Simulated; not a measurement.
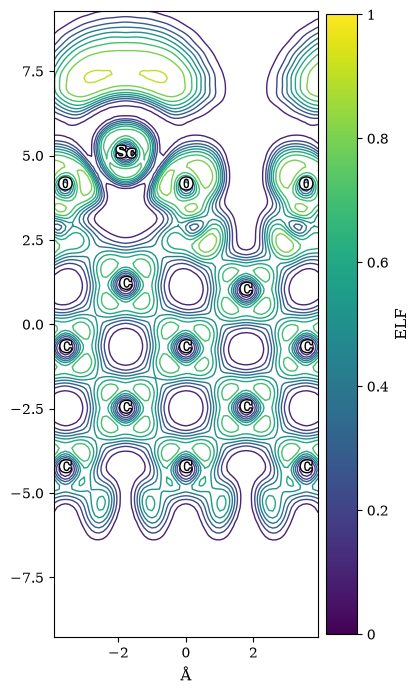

Figure. ScC18O4 (slab). ELF on the (11̄0) plane of the calculation cell, a cut from vacuum to vacuum.

Level of theory: DFT PBE, scalar-relativistic, plane waves, PAW.

In a PAW calculation such maps are meaningful between the atoms, not at the nuclei.

The calculation's input:

```
crystal:
  lattice:
    - [5.044499777, 0.0, 0.0]
    - [0.0, 5.044499777, 0.0]
    - [0.0, 0.0, 24.984]
  atoms:
    - { symbol: O, position: [0.0, 0.25, 0.300192123] }
    - { symbol: O, position: [0.0, 0.75, 0.300192123] }
    - { symbol: O, position: [0.5, 0.25, 0.300192123] }
    - { symbol: O, position: [0.5, 0.75, 0.300192123] }
    - { symbol: C, position: [0.0, 0.0, 0.3302113353] }
    - { symbol: C, position: [0.0, 0.5, 0.3302113353] }
    - { symbol: C, position: [0.5, 0.0, 0.3302113353] }
    - { symbol: C, position: [0.5, 0.5, 0.3302113353] }
    - { symbol: C, position: [0.25, 0.0, 0.3659041787] }
    - { symbol: C, position: [0.25, 0.5, 0.3659041787] }
    - { symbol: C, position: [0.75, 0.0, 0.3659041787] }
    - { symbol: C, position: [0.75, 0.5, 0.3659041787] }
    - { symbol: C, position: [0.25, 0.25, 0.4015970221] }
    - { symbol: C, position: [0.25, 0.75, 0.4015970221] }
    - { symbol: C, position: [0.75, 0.25, 0.4015970221] }
    - { symbol: C, position: [0.75, 0.75, 0.4015970221] }
    - { symbol: C, position: [0.0, 0.25, 0.4372898655] }
    - { symbol: C, position: [0.0, 0.75, 0.4372898655] }
    - { symbol: C, position: [0.5, 0.25, 0.4372898655] }
    - { symbol: C, position: [0.5, 0.75, 0.4372898655] }
    - { symbol: C, position: [0.0, 0.0, 0.4729827089] }
    - { symbol: C, position: [0.0, 0.5, 0.4729827089] }
    - { symbol: C, position: [0.5, 0.0, 0.4729827089] }
    - { symbol: C, position: [0.5, 0.5, 0.4729827089] }
    - { symbol: C, position: [0.25, 0.0, 0.5086755524] }
    - { symbol: C, position: [0.25, 0.5, 0.5086755524] }
    - { symbol: C, position: [0.75, 0.0, 0.5086755524] }
    - { symbol: C, position: [0.75, 0.5, 0.5086755524] }
    - { symbol: C, position: [0.25, 0.25, 0.5443683958] }
    - { symbol: C, position: [0.25, 0.75, 0.5443683958] }
    - { symbol: C, position: [0.75, 0.25, 0.5443683958] }
    - { symbol: C, position: [0.75, 0.75, 0.5443683958] }
    - { symbol: C, position: [0.0, 0.25, 0.5800612392] }
    - { symbol: C, position: [0.0, 0.75, 0.5800612392] }
    - { symbol: C, position: [0.5, 0.25, 0.5800612392] }
    - { symbol: C, position: [0.5, 0.75, 0.5800612392] }
    - { symbol: C, position: [0.0872237128, 0.0, 0.6137528018] }
    - { symbol: C, position: [0.0872237128, 0.5, 0.6137528018] }
    - { symbol: C, position: [0.4127762872, 0.0, 0.6137528018] }
    - { symbol: C, position: [0.4127762872, 0.5, 0.6137528018] }
    - { symbol: O, position: [0.0376647851, 0.0, 0.6689881524] }
    - { symbol: O, position: [0.0376647851, 0.5, 0.6689881524] }
    - { symbol: O, position: [0.4623352149, 0.0, 0.6689881524] }
    - { symbol: O, position: [0.4623352149, 0.5, 0.6689881524] }
    - { symbol: Sc, position: [0.75, 0.25, 0.699807877] }
    - { symbol: Sc, position: [0.75, 0.75, 0.699807877] }
scf:
  occupations: { method: gaussian, width: 0.05 }
output:
  forces: true
  stress: false
  write_density: true
  write_potential: true
  elf: true
  volumetric_format: npy
kpoints:
  mp_grid: { grid: [4, 4, 1] }
efield:
  axis: 3
  dipole_correction: true
hamiltonian:
  xc: pbe
relax:
  f_tol: 0.03
  max_steps: 120
```

Run with:

```sh
dft run input.yaml --threads 8 --pin off --max-ram 23552MiB --backend cpu --events-out ev --progress --plain --runs-dir out
```

The fields are those of the relaxed geometry.

### What do the fields say about this system?

- The plane passes through C, O and Sc nuclei.
- Atoms just off the plane (O, 0.9 Å away and C, 0.3 Å away) can leave unmarked features too.
- Sc–O (2.02 Å): the ELF peaks at about 0.85 in the valence shell of O, 0.6 Å from its nucleus, and drops to about 0.15 between the two atoms (no shared electron pair shows on this line).
- The features right at Sc lie inside the PAW spheres, where the map follows smoothed inner orbitals and isn't to be read closely.

### Does the calculation make it a metal, or give it a gap?

It is gapless in this calculation (a metal or semimetal).

Time and hardware: the PBE relaxation behind this (46 atoms in its input) took 49 s of wall time on 8 threads of Intel Xeon Platinum 8488C (Sapphire Rapids), with a peak memory of 3.9 GiB. The host was shared with other jobs. The program was a development build.
